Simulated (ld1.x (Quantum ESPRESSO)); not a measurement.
Pseudopotential generation, with input and output: Mo

System: molybdenum (Mo, Z = 42), core [Ar] 3d10, reference valence 4s2 4p6 4d6 5s0 5p0, valence charge 14.
Method: ultrasoft potential, PBE, fully relativistic, made with ld1.x (Quantum ESPRESSO) 7.5.

The input:
```
 &input
   title='Mo', zed=42., rel=2, dft='PBE', iswitch=3,
   config='[Kr] 4d6 5s0 5p0', rel_dist='average',
   nld=5, rlderiv=2.15, eminld=-7.0, emaxld=5.0, deld=0.02
 /
 &inputp
   pseudotype=3, tm=.true., lloc=-1, rcloc=1.15,
   nlcc=.true.,
   which_augfun='PSQ', rmatch_augfun=1.05,
   file_pseudopw='Mo.UPF', file_wfcaegen='ae.wfc', file_wfcncgen='nc.wfc', file_beta='beta', file_chi='chi', file_wfcusgen='us.wfc'
 /
6
4S  1  0   2.00   0.00  1.50  1.95  0.0
5S  2  0   0.00   0.00  1.50  1.95  0.0
4P  2  1   6.00   0.00  1.65  1.85  0.0
5P  3  1   0.00   0.00  1.65  1.85  0.0
4D  3  2   6.00   0.00  1.20  1.40  0.0
4D  3  2   0.00   2.45  1.20  1.40  0.0
 &test
   configts(1)='4s2 4p6 4d6 5s0 5p0'
 /
```

Command:
```bash
ld1.x < Mo.in > Mo.out
```

Log:
```
     Program LD1 v.7.5
     --------------------------- All-electron run ----------------------------

     Mo
     dirac relativistic calculation

     atomic number is 42.00
     dft =PBE   lsd =0 sic =0 latt =0  beta=0.20 tr2=1.0E-14
     Exchange-correlation= PBE
                           (   1   4   3   4   0   0   0)
     mesh =1229 r(mesh) = 100.71859 a.u. xmin = -7.00 dx = 0.01250
     1 Ry =  13.60569312 eV, c = 137.03599908

     n l j   nl                  e(Ry)          e(Ha)          e(eV)
     Spin orbit split results
     1 0 0.5 1S 1( 2.00)     -1456.0856      -728.0428    -19811.0535
     2 0 0.5 2S 1( 2.00)      -205.4626      -102.7313     -2795.4612
     2 1 0.5 2P 1( 2.00)      -188.9968       -94.4984     -2571.4327
     2 1 1.5 2P 1( 4.00)      -181.1644       -90.5822     -2464.8676
     3 0 0.5 3S 1( 2.00)       -34.8386       -17.4193      -474.0038
     3 1 0.5 3P 1( 2.00)       -28.5733       -14.2867      -388.7601
     3 1 1.5 3P 1( 4.00)       -27.2839       -13.6419      -371.2161
     4 0 0.5 4S 1( 2.00)        -4.5699        -2.2850       -62.1769
     4 1 0.5 4P 1( 2.00)        -2.8015        -1.4007       -38.1160
     4 1 1.5 4P 1( 4.00)        -2.6208        -1.3104       -35.6584
     3 2 1.5 3D 1( 4.00)       -16.2110        -8.1055      -220.5626
     3 2 2.5 3D 1( 6.00)       -15.9669        -7.9835      -217.2413
     4 2 1.5 4D 1( 2.40)        -0.1779        -0.0890        -2.4206
     4 2 2.5 4D 1( 3.60)        -0.1645        -0.0823        -2.2382
     5 0 0.5 5S 1( 0.00)        -0.2538        -0.1269        -3.4537
     5 1 0.5 5P 1( 0.00)        -0.0591        -0.0295        -0.8040
     5 1 1.5 5P 1( 0.00)        -0.0540        -0.0270        -0.7348
     Averaged results
     1 0     1S 1( 2.00)     -1456.0856      -728.0428    -19811.0535
     2 0     2S 1( 2.00)      -205.4626      -102.7313     -2795.4612
     2 1     2P 1( 6.00)      -183.7752       -91.8876     -2500.3893
     3 0     3S 1( 2.00)       -34.8386       -17.4193      -474.0038
     3 1     3P 1( 6.00)       -27.7137       -13.8569      -377.0641
     4 0     4S 1( 2.00)        -4.5699        -2.2850       -62.1769
     4 1     4P 1( 6.00)        -2.6811        -1.3405       -36.4776
     3 2     3D 1(10.00)       -16.0646        -8.0323      -218.5698
     4 2     4D 1( 6.00)        -0.1699        -0.0849        -2.3112
     5 0     5S 1( 0.00)        -0.2538        -0.1269        -3.4537
     5 1     5P 1( 0.00)        -0.0557        -0.0279        -0.7579

     final scf error:  4.7E-15 reached in  29 iterations

     Etot =   -8098.353918 Ry,   -4049.176959 Ha, -110183.718211 eV

     Ekin =    8397.370348 Ry,    4198.685174 Ha,  114252.043996 eV
     Encl =  -19572.980968 Ry,   -9786.490484 Ha, -266303.972557 eV
     Eh   =    3324.848167 Ry,    1662.424083 Ha,   45236.863839 eV
     Exc  =    -247.591465 Ry,    -123.795732 Ha,   -3368.653489 eV

     normalization and overlap integrals

     s(1S/1S) =  1.000000  <r> =   0.0352  <r2> =    0.0017  r(max) =   0.0229
     s(2S/2S) =  1.000000  <r> =   0.1534  <r2> =    0.0278  r(max) =   0.1303
     s(2P/2P) =  1.000000  <r> =   0.1308  <r2> =    0.0210  r(max) =   0.1015
     s(2P/2P) =  1.000000  <r> =   0.1353  <r2> =    0.0224  r(max) =   0.1054
     s(3S/3S) =  1.000000  <r> =   0.4287  <r2> =    0.2106  r(max) =   0.3819
     s(3P/3P) =  1.000000  <r> =   0.4233  <r2> =    0.2088  r(max) =   0.3724
     s(3P/3P) =  1.000000  <r> =   0.4339  <r2> =    0.2191  r(max) =   0.3819
     s(4S/4S) =  1.000000  <r> =   1.1103  <r2> =    1.3995  r(max) =   0.9874
     s(4P/4P) =  1.000000  <r> =   1.2226  <r2> =    1.7187  r(max) =   1.0511
     s(4P/4P) =  1.000000  <r> =   1.2548  <r2> =    1.8111  r(max) =   1.0777
     s(3D/3D) =  1.000000  <r> =   0.4132  <r2> =    0.2055  r(max) =   0.3206
     s(3D/3D) =  1.000000  <r> =   0.4167  <r2> =    0.2088  r(max) =   0.3246
     s(4D/4D) =  1.000000  <r> =   2.1413  <r2> =    6.0080  r(max) =   1.4012
     s(4D/4D) =  1.000000  <r> =   2.1877  <r2> =    6.3024  r(max) =   1.4188
     s(5S/5S) =  1.000000  <r> =   3.7716  <r2> =   16.5253  r(max) =   3.0414
     s(5P/5P) =  1.000000  <r> =   5.8677  <r2> =   41.3369  r(max) =   4.3703
     s(5P/5P) =  1.000000  <r> =   6.0765  <r2> =   44.3192  r(max) =   4.5373

     ------------------------ End of All-electron run ------------------------

     --------------------- Generating US pseudopotential ---------------------

      Generating local potential from pseudized AE potential:
      Matching radius rcloc =   1.1500

      Local pseudo, rcloc= 1.147 Estimated cut-off energy=    18.88 Ry

      Computing core charge for nlcc:

       r > 0.72 : true rho core
       r < 0.72 : rho core = a sin(br)/r    a=  27.07  b=   3.75

      Integrated core pseudo-charge :   6.64

     Fully relativistic calculation: |psi|^2

     Wfc 4S LC norm =  0.99971324 SC norm =  0.00028640 missing  0.00000036

     Wfc 5S LC norm =  0.99997440 SC norm =  0.00002342 missing  0.00000218

     Wfc 4P LC norm =  0.99976148 SC norm =  0.00023822 missing  0.00000030

     Wfc 4P LC norm =  0.99977187 SC norm =  0.00022681 missing  0.00000131

     Wfc 5P LC norm =  0.99999028 SC norm =  0.00000850 missing  0.00000122

     Wfc 5P LC norm =  0.99999101 SC norm =  0.00000680 missing  0.00000219

     Wfc 4D LC norm =  0.99990378 SC norm =  0.00009603 missing  0.00000019

     Wfc 4D LC norm =  0.99990677 SC norm =  0.00008551 missing  0.00000771
      Wfc-us  4S rcutus= 1.939  Estimated cut-off energy=    14.87 Ry
      Wfc-us  5S rcutus= 1.939  Estimated cut-off energy=    30.27 Ry
      Wfc-us  4P rcutus= 1.845  Estimated cut-off energy=    24.77 Ry
      Wfc-us  4P rcutus= 1.845  Estimated cut-off energy=    24.64 Ry
      Wfc-us  5P rcutus= 1.845  Estimated cut-off energy=    44.86 Ry
      Wfc-us  5P rcutus= 1.845  Estimated cut-off energy=    44.01 Ry
      Wfc-us  4D rcutus= 1.401  Estimated cut-off energy=    56.44 Ry
      Wfc-us  4D rcutus= 1.401  Estimated cut-off energy=    56.38 Ry
      Wfc-us  4D rcutus= 1.401  Estimated cut-off energy=    63.03 Ry
      Wfc-us  4D rcutus= 1.401  Estimated cut-off energy=    62.80 Ry

     Q pseudized with Bessel functions
     Expected ecutrho=     383.7290 due to l1=  1   l2=  2

 %%%%%%%%%%%%%%%%%%%%%%%%%%%%%%%%%%%%%%%%%%%%%%%%%%%%%%%%%%%%%%%%%%%%%%%%%%%%%%
     Error in routine chargeps (1):
     negative rho
 %%%%%%%%%%%%%%%%%%%%%%%%%%%%%%%%%%%%%%%%%%%%%%%%%%%%%%%%%%%%%%%%%%%%%%%%%%%%%%

     stopping ...
```

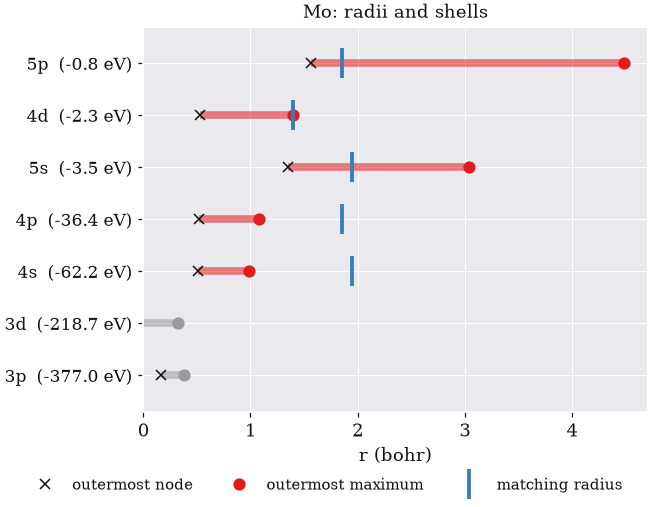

**Figure 1.** Outer shells of the all-electron reference atom: each bar runs from the outermost node (or the nucleus) to the outermost maximum of u(r); the tick is the radius chosen for the pseudo-wave. Shells without a tick have no pseudo-wave of their own. Levels, nodes and maxima are from ld1.x, scalar-relativistic.

- Radii against the shells: 4s: 1.95 bohr, outside the maximum; 4p: 1.85 bohr, outside the maximum; 5s: 1.95 bohr, between node and maximum; 4d: 1.40 bohr, between node and maximum; 5p: 1.85 bohr, between node and maximum.

Outcome:

- outcome: ended with an error
- hardware: 1 CPU thread, shared host
- wall time: 0.7 s

Diagnosis:

The generator stopped with the message “chargeps: negative rho”. In words: the spherical valence density built from the smooth waves and the augmentation charge turned negative at some radius.
